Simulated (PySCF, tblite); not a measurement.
# C8H11P: geometry, infrared bands and NMR shifts

What infrared bands and NMR shifts should C8H11P (`C=CP(C#CC)/C=C/C`) show?

Computed with tblite 0.8.0 and PySCF 2.14.0, with density-fitted response routines of our own, on a single molecule in the gas phase. Atoms count from 0, in the outputs and in this text.

### Step 1. The molecule as given

20 atoms, charge 0, multiplicity 1; geometry from: force field or distance geometry start.

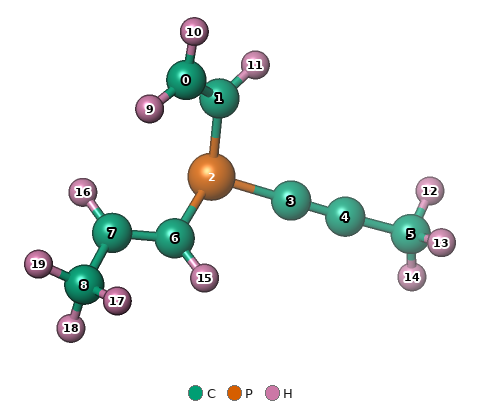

The starting geometry (carbon teal, phosphorus orange, hydrogen pink), atoms numbered.

### Step 2. Relaxing the molecule with GFN2-xTB

The job: settings as JSON, then the geometry in Å.

```
{"job": {"kind": "relax", "xc": "GFN2-xTB", "basis": "xTB"}, "charge": 0, "multiplicity": 1}
C     -0.882700     2.676800    -0.335800
C      0.150300     1.964600    -0.737300
P      0.198300     0.144300    -0.808000
C      1.853000    -0.357900    -0.316400
C      2.968400    -0.690000     0.034300
C      4.332800    -1.060300     0.422100
C     -1.068300    -0.658300     0.230300
C     -2.351800    -0.554000    -0.122300
C     -3.345000    -1.235100     0.752700
H     -1.837800     2.261400    -0.019200
H     -0.824900     3.779200    -0.317000
H      1.060100     2.502700    -1.020300
H      4.992600    -0.413800    -0.167900
H      4.501500    -0.799700     1.487700
H      4.536800    -2.116800     0.291800
H     -0.751200    -1.199500     1.125100
H     -2.653700     0.000600    -1.024200
H     -3.108200    -1.154200     1.823400
H     -3.434500    -2.317200     0.537300
H     -4.341000    -0.762200     0.521800
```

The run is started by

```console
> OMP_NUM_THREADS=1 python probes_run.py task.json out
```

This one command runs all jobs of the session in turn.

The log of the run:

```text
step      E/eV     max force
  0    -682.78431    2.025
  1    -682.97694    1.592
  2    -683.15531    1.575
  3    -683.22608    2.291
  4    -683.25952    1.592
  5    -683.29434    0.489
  6    -683.31393    0.434
  7    -683.34873    0.750
  8    -683.37442    0.665
  9    -683.39333    0.334
 10    -683.40204    0.185
 11    -683.40762    0.211
 12    -683.41290    0.209
 13    -683.41777    0.172
 14    -683.42235    0.210
 15    -683.42687    0.218
 16    -683.43152    0.147
 17    -683.43641    0.146
 18    -683.44128    0.179
 19    -683.44529    0.177
 20    -683.44782    0.107
 21    -683.44956    0.110
 22    -683.45138    0.096
 23    -683.45374    0.139
 24    -683.45679    0.149
 25    -683.46040    0.149
 26    -683.46437    0.162
 27    -683.46867    0.180
 28    -683.47350    0.191
 29    -683.47872    0.171
 30    -683.48399    0.232
 31    -683.48954    0.257
 32    -683.49479    0.216
 33    -683.49905    0.158
 34    -683.50282    0.133
 35    -683.50597    0.150
 36    -683.50874    0.107
 37    -683.51097    0.124
 38    -683.51297    0.147
 39    -683.51422    0.104
 40    -683.51545    0.060
 41    -683.51608    0.070
 42    -683.51727    0.076
 43    -683.51821    0.078
 44    -683.51894    0.069
 45    -683.51932    0.047
 46    -683.51963    0.038
 47    -683.51993    0.047
 48    -683.52018    0.031
 49    -683.52037    0.028
 50    -683.52055    0.032
 51    -683.52077    0.043
 52    -683.52104    0.041
 53    -683.52136    0.044
 54    -683.52167    0.042
 55    -683.52196    0.036
 56    -683.52222    0.038
 57    -683.52245    0.032
 58    -683.52267    0.037
 59    -683.52288    0.031
 60    -683.52309    0.029
 61    -683.52328    0.033
 62    -683.52349    0.034
 63    -683.52373    0.041
 64    -683.52398    0.045
 65    -683.52421    0.041
 66    -683.52442    0.039
 67    -683.52468    0.045
 68    -683.52502    0.053
 69    -683.52542    0.048
 70    -683.52579    0.039
 71    -683.52605    0.035
 72    -683.52625    0.031
 73    -683.52647    0.036
 74    -683.52660    0.027
 75    -683.52666    0.016
 76    -683.52669    0.017
 77    -683.52674    0.025
 78    -683.52681    0.034
 79    -683.52690    0.032
 80    -683.52697    0.021
 81    -683.52702    0.019
 82    -683.52705    0.015
 83    -683.52709    0.017
 84    -683.52711    0.011
 85    -683.52713    0.011
 86    -683.52715    0.012
 87    -683.52717    0.016
 88    -683.52719    0.018
 89    -683.52721    0.012
 90    -683.52723    0.010
 91    -683.52725    0.011
 92    -683.52727    0.017
 93    -683.52731    0.024
 94    -683.52738    0.024
 95    -683.52746    0.017
 96    -683.52753    0.015
 97    -683.52758    0.020
 98    -683.52763    0.021
 99    -683.52769    0.019
100    -683.52775    0.017
101    -683.52781    0.018
102    -683.52788    0.024
103    -683.52798    0.030
104    -683.52812    0.034
105    -683.52828    0.027
106    -683.52840    0.018
107    -683.52847    0.017
108    -683.52852    0.019
109    -683.52857    0.026
110    -683.52860    0.027
111    -683.52863    0.016
112    -683.52865    0.010
```

Step by step: (not every step is listed)

```
step  energy from step 0 (eV)  largest force (eV/Å)
   0                   0.0000                2.0246
   1                  -0.1926                1.5921
   2                  -0.3710                1.5748
   3                  -0.4418                2.2911
   4                  -0.4752                1.5922
   5                  -0.5100                0.4894
   6                  -0.5296                0.4344
   7                  -0.5644                0.7502
   8                  -0.5901                0.6650
  17                  -0.6521                0.1456
  26                  -0.6801                0.1616
  35                  -0.7217                0.1499
  44                  -0.7346                0.0690
  53                  -0.7370                0.0445
  62                  -0.7392                0.0340
  71                  -0.7417                0.0351
  80                  -0.7427                0.0206
  89                  -0.7429                0.0123
  98                  -0.7433                0.0215
 107                  -0.7442                0.0174
 108                  -0.7442                0.0188
 109                  -0.7443                0.0262
 110                  -0.7443                0.0275
 111                  -0.7443                0.0158
 112                  -0.7443                0.0099
```

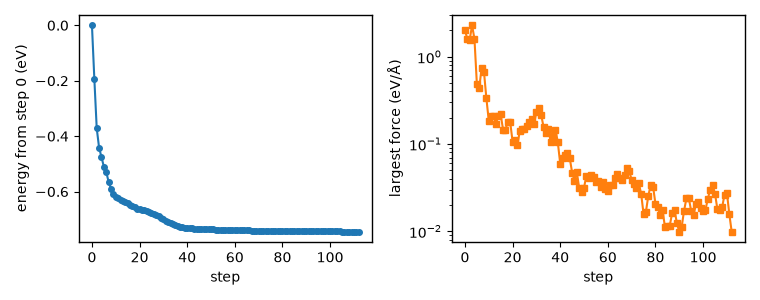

Energy and force, step by step.

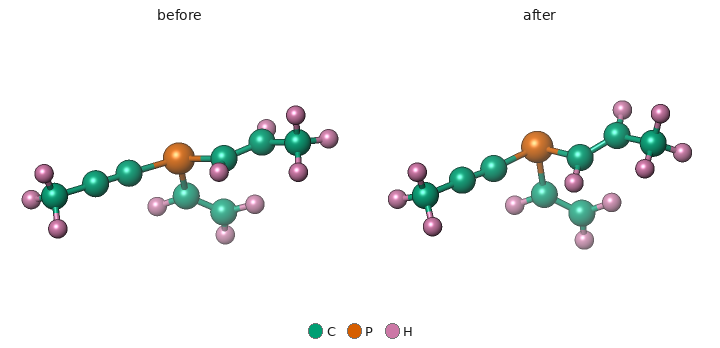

The geometry before (left) and after (right).

Distances of close pairs at the start and the end, largest changes first:

```
  bond  before (Å)  after (Å)  change (Å)
C8–H19       1.126      1.090      -0.036
 P2–C3       1.798      1.769      -0.029
C0–H10       1.104      1.079      -0.025
 C4–C5       1.466      1.446      -0.020
C5–H13       1.110      1.090      -0.019
C7–H16       1.101      1.083      -0.018
C8–H18       1.107      1.090      -0.017
C8–H17       1.100      1.088      -0.012
```

The next job starts from the end point, and lists it.

### Step 3. Vibrational analysis with GFN2-xTB

The job: settings as JSON, then the geometry in Å.

```
{"job": {"kind": "ir", "xc": "GFN2-xTB", "basis": "xTB"}, "charge": 0, "multiplicity": 1}
C     -0.788934     2.632053    -0.222672
C      0.218344     1.958751    -0.753416
P      0.163090     0.200691    -1.256577
C      1.685975    -0.253808    -0.480744
C      2.754925    -0.607189    -0.051362
C      4.023904    -1.015741     0.509152
C     -0.959315    -0.435594     0.035731
C     -2.221797    -0.757208    -0.211991
C     -3.180496    -1.263705     0.811666
H     -1.726397     2.154963     0.015880
H     -0.719556     3.685106     0.000158
H      1.148804     2.455029    -1.004554
H      4.837304    -0.503407    -0.004908
H      4.066961    -0.770015     1.570657
H      4.151865    -2.091627     0.388294
H     -0.541236    -0.544627     1.030391
H     -2.618780    -0.651341    -1.214514
H     -2.698707    -1.364424     1.781742
H     -3.573908    -2.233874     0.508944
H     -4.027197    -0.583354     0.906303
```

The log of the run:

```text
mode    cm-1     km/mol
  1     -10.1      0.20
  2      26.9      0.04
  3      54.5      0.41
  4      60.6      0.56
  5     102.9      0.08
  6     115.5      0.92
  7     165.2      0.98
  8     193.0      0.93
  9     233.5      1.25
 10     268.9      1.15
 11     269.7      1.22
 12     321.2      0.31
 13     336.0      1.20
 14     368.4      1.59
 15     406.4      5.85
 16     541.6      9.61
 17     596.9     25.71
 18     677.4      7.51
 19     693.4      5.68
 20     791.7     27.63
 21     886.4     10.76
 22     980.6     14.21
 23     988.2     18.86
 24     997.4      7.20
 25    1005.9     14.29
 26    1017.2      8.02
 27    1021.4      8.03
 28    1032.3      0.26
 29    1095.4      4.74
 30    1101.0     13.12
 31    1204.1      7.80
 32    1237.2     18.62
 33    1281.2      0.29
 34    1385.5      0.79
 35    1399.5      3.96
 36    1400.1      0.69
 37    1453.1      6.03
 38    1454.0      5.19
 39    1474.6      3.85
 40    1481.1     11.69
 41    1654.2      2.81
 42    1682.3     35.48
 43    2320.4     90.08
 44    2994.3     22.54
 45    2995.1     23.17
 46    2998.7     21.75
 47    3005.6     36.52
 48    3010.7     33.20
 49    3013.9     13.05
 50    3025.4     19.44
 51    3032.8      3.67
 52    3047.4     63.42
 53    3080.3     29.70
 54    3102.1     39.34
```

The strongest bands and the atoms that carry them (share of the mass-weighted mode):

```
cm⁻¹  km/mol                         atoms
 792    27.6              C6 49 %, P2 22 %
1682    35.5              C7 54 %, C6 40 %
2320    90.1              C4 54 %, C3 45 %
3006    36.5  H12 45 %, H14 35 %, H13 18 %
3011    33.2            H18 63 %, H19 30 %
3047    63.4            H16 70 %, H17 21 %
3080    29.7             H10 64 %, H9 31 %
3102    39.3             H9 62 %, H10 28 %
```

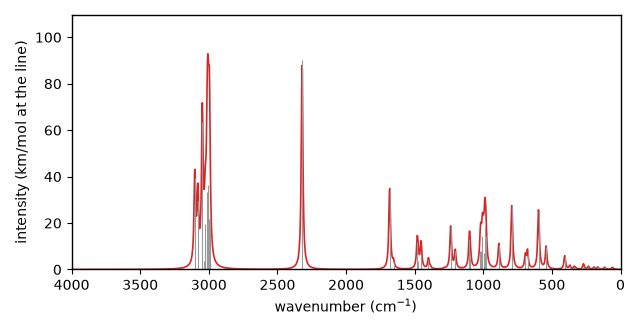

The infrared spectrum from these modes, unscaled. Lines are broadened to a width of 14 cm⁻¹ (Lorentzian).

### Step 4. Nuclear shieldings: PBE0/pcSseg-1

Same as in step 3 but for these lines:

```diff
@@ -1,2 +1,2 @@
-{"job": {"kind": "ir", "xc": "GFN2-xTB", "basis": "xTB"}, "charge": 0, "multiplicity": 1}
+{"job": {"kind": "nmr", "xc": "PBE0", "basis": "pcSseg-1"}, "charge": 0, "multiplicity": 1}
 C     -0.788934     2.632053    -0.222672
```

Level: GIAO PBE0/pcSseg-1 NMR shielding, non-relativistic, gas phase.

The log of the run:

```text
coarse grid: 17136 points
cycle   1  E = -652.0239418041  dE =  1.083e+00  |g| = 5.029e-01  |ddm| = 4.482e+00
cycle   2  E = -652.0202011620  dE =  3.741e-03  |g| = 5.180e-01  |ddm| = 1.139e+00
cycle   3  E = -652.0890618989  dE = -6.886e-02  |g| = 1.013e-01  |ddm| = 6.032e-01
cycle   4  E = -652.0907914022  dE = -1.730e-03  |g| = 5.826e-02  |ddm| = 1.306e-01
cycle   5  E = -652.0915960937  dE = -8.047e-04  |g| = 1.427e-02  |ddm| = 5.796e-02
cycle   6  E = -652.0916474850  dE = -5.139e-05  |g| = 4.987e-03  |ddm| = 1.897e-02
cycle   7  E = -652.0916534140  dE = -5.929e-06  |g| = 1.279e-03  |ddm| = 5.321e-03
final grid: 160688 points
cycle   8  E = -652.1491210595  dE = -4.077e-05  |g| = 9.360e-03  |ddm| = 5.331e-02
cycle   9  E = -652.1491146669  dE =  6.393e-06  |g| = 1.065e-02  |ddm| = 1.890e-02
cycle  10  E = -652.1491437753  dE = -2.911e-05  |g| = 1.361e-03  |ddm| = 1.028e-02
cycle  11  E = -652.1491442115  dE = -4.362e-07  |g| = 4.062e-04  |ddm| = 1.490e-03
cycle  12  E = -652.1491442454  dE = -3.395e-08  |g| = 1.768e-04  |ddm| = 4.927e-04
cycle  13  E = -652.1491442521  dE = -6.711e-09  |g| = 6.353e-05  |ddm| = 1.799e-04
cycle  14  E = -652.1491442532  dE = -1.083e-09  |g| = 1.078e-05  |ddm| = 7.978e-05
cycle  15  E = -652.1491442532  dE = -2.979e-11  |g| = 3.074e-06  |ddm| = 1.597e-05
converged SCF energy = -652.1491442532

GIAO shielding tensors (ppm)
atom      isotropic    diamagn.    paramagn.     s11        s22        s33       span
  0 C       60.167     255.134    -194.967    -55.994     62.318    174.177    230.171
  1 C       38.259     263.028    -224.769    -75.887     42.488    148.175    224.062
  2 P      383.697     967.981    -584.284    343.756    390.285    417.050     73.294
  3 C      103.114     271.931    -168.816     12.319     18.974    278.048    265.729
  4 C       78.634     275.367    -196.732     -9.185      1.532    243.556    252.741
  5 C      180.752     254.424     -73.672    172.571    173.058    196.626     24.055
  6 C       48.297     263.421    -215.124    -52.232     65.551    131.573    183.805
  7 C       33.718     257.229    -223.511    -89.688     37.158    153.684    243.373
  8 C      162.110     247.838     -85.728    148.949    151.948    185.434     36.485
  9 H       26.203      33.519      -7.316     23.231     24.761     30.618      7.387
 10 H       25.817      29.086      -3.269     22.831     25.034     29.586      6.755
 11 H       25.185      31.537      -6.352     22.927     24.420     28.209      5.283
 12 H       29.595      26.849       2.746     24.528     27.866     36.393     11.865
 13 H       29.562      31.761      -2.199     24.317     28.142     36.226     11.910
 14 H       29.582      28.880       0.702     24.507     27.894     36.345     11.838
 15 H       25.389      36.900     -11.511     22.280     24.097     29.791      7.511
 16 H       25.460      33.375      -7.915     22.469     23.898     30.013      7.544
 17 H       29.676      30.469      -0.793     26.075     29.527     33.426      7.352
 18 H       29.589      27.274       2.314     25.943     27.278     35.544      9.601
 19 H       29.603      27.574       2.030     25.851     27.445     35.514      9.663
```

Run time: 2.4 min. Hardware: 1 thread, shared host.

The references, computed at this level on geometries of the same kind, shield at (ppm): ¹H TMS 31.72, ¹³C TMS 186.9, ³¹P H3PO4 318.4. Their shielding less the atom's gives the shift. The references are single molecules in the gas phase, so shifts against H2O, NH3, PH3, H3PO4 or CFCl3 are not on the usual liquid scales and can be off by tens of ppm. Atoms listed in one row are averaged.

```
        atoms                              environment  σ (ppm)  δ (ppm)  δ scaled to CDCl3
           C7                                alkene CH     33.7    153.2              147.6
           C1                                alkene CH     38.3    148.7              143.2
           C6                                alkene CH     48.3    138.6              133.4
           C0                     terminal =CH2 carbon     60.2    126.8              121.8
           C4                            alkyne carbon     78.6    108.3              103.8
           C3                            alkyne carbon    103.1     83.8               79.9
           C8                    allylic methyl carbon    162.1     24.8               22.3
           C5                propargylic methyl carbon    180.8      6.2                4.1
          H11                 hydrogen on an alkene CH    25.19     6.53               6.26
          H15                 hydrogen on an alkene CH    25.39     6.33               6.07
          H16                 hydrogen on an alkene CH    25.46     6.26               6.00
          H10       hydrogen on a terminal =CH2 carbon    25.82     5.90               5.67
           H9       hydrogen on a terminal =CH2 carbon    26.20     5.51               5.30
H12, H13, H14  hydrogen on a propargylic methyl carbon    29.58     2.14               2.12
H17, H18, H19     hydrogen on an allylic methyl carbon    29.62     2.09               2.08
           P2                 phosphorus bonded to 3 C    383.7    -65.3                  –
```

The scaled column applies a straight-line fit of computed shieldings to shifts measured in CDCl3 (root-mean-square error 0.16 ppm for H, 1.9 ppm for C).

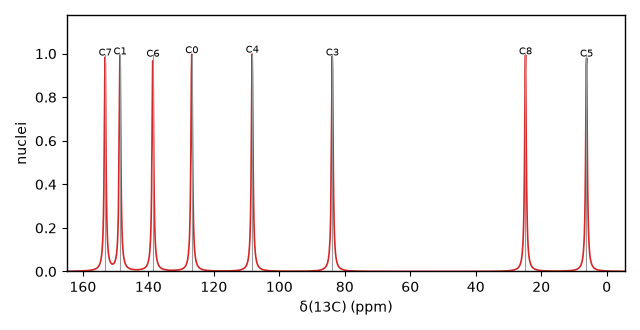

¹³C lines at the computed shifts, without couplings. Lines are broadened to a width of 0.59 ppm (Lorentzian).

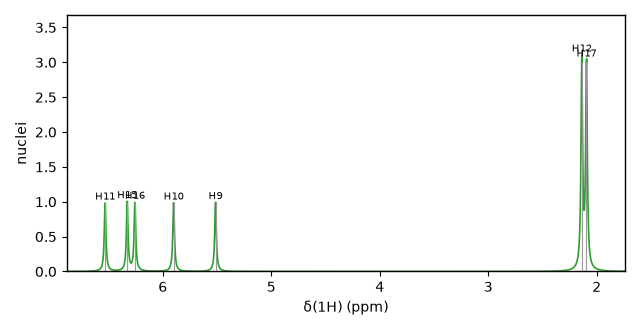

¹H lines at the computed shifts, without couplings. Lines are broadened to a width of 0.02 ppm (Lorentzian).

Charges from the same density, by scheme (e):

```
atoms  Mulliken    IAO  Hirshfeld  ESP fit
   C0     -0.15  -0.31      -0.11    -0.48
   C1     -0.42  -0.33      -0.10    -0.01
   P2      0.70   0.59       0.18    -0.08
   C3     -0.27  -0.32      -0.14    -0.21
   C4     -0.35  -0.02      -0.04     0.14
   C5     -0.17  -0.44      -0.09    -0.56
   C6     -0.39  -0.35      -0.10    -0.22
   C7     -0.19  -0.11      -0.03     0.13
   C8     -0.21  -0.42      -0.11    -0.54
```

Mulliken charges:

C0 -0.15; C1 -0.42; P2 0.70; C3 -0.27; C4 -0.35; C5 -0.17; C6 -0.39; C7 -0.19; C8 -0.21; H9 0.12; H10 0.12; H11 0.13; H12 0.15; H13 0.15; H14 0.15; H15 0.13; H16 0.10; H17 0.12; H18 0.13; H19 0.13

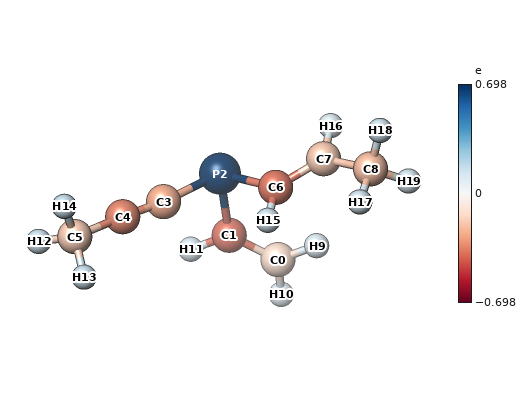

Mulliken charges, as colours on the atoms.

Mayer bond orders: C0–C1 1.96, C1–P2 0.92, P2–C3 0.92, C3–C4 2.75, C4–C5 1.20, P2–C6 0.96, C6–C7 1.85, C7–C8 1.06.

Orbitals, density, ELF and potential are computed afterwards from the orbital file.

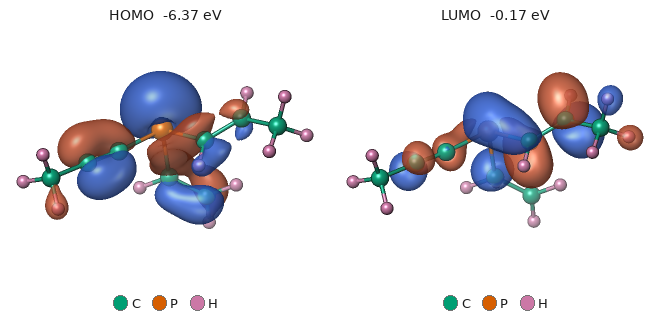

PBE0/pcSseg-1 orbitals near the gap, drawn at the value that encloses 70 % of each; the two colours are the two signs.

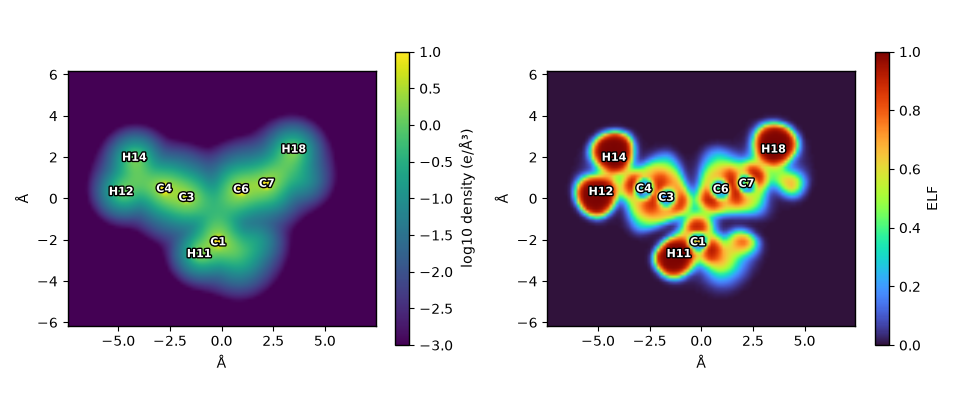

Density (left) and ELF (right) in a plane through or near 9 of the atoms.

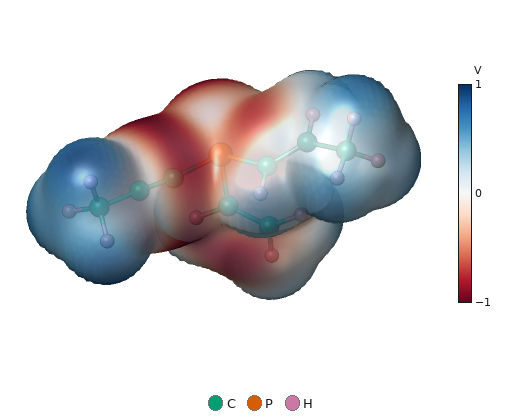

The potential that a unit positive charge feels on the 0.002 e/bohr³ surface, from -1.00 V near P2 to 0.84 V near H12.

### Step 5. Results

```
                                                              quantity                                                   value
                             strongest single infrared mode (GFN2-xTB)                                    2320 cm⁻¹, 90 km/mol
                                          zero-point energy (GFN2-xTB)                                           98.8 kcal/mol
                                ¹³C shifts against TMS (PBE0/pcSseg-1)  153.2, 148.7, 138.6, 126.8, 108.3, 83.8, 24.8, 6.2 ppm
¹H shifts against TMS (PBE0/pcSseg-1, means over atoms taken as alike)            6.53, 6.33, 6.26, 5.90, 5.51, 2.14, 2.09 ppm
                              ³¹P shifts against H3PO4 (PBE0/pcSseg-1)                                               -65.3 ppm
                                 surface potential, least and greatest                                      -1.00 V and 0.84 V
```

**Reading.** The optimisation took 112 steps and gained 0.744 eV; among the close pairs (by a distance rule), C8–H19 changed most, from 1.126 to 1.090 Å. The lowest mode is slightly imaginary (10i cm⁻¹), a soft motion within the noise of the Hessian, so the minimum is not strictly shown. The strongest single mode, at 2320 cm⁻¹, moves mainly C4 and C3. Unscaled tight-binding wavenumbers are off by several per cent, some by more. Its intensities can rank the bands wrongly.
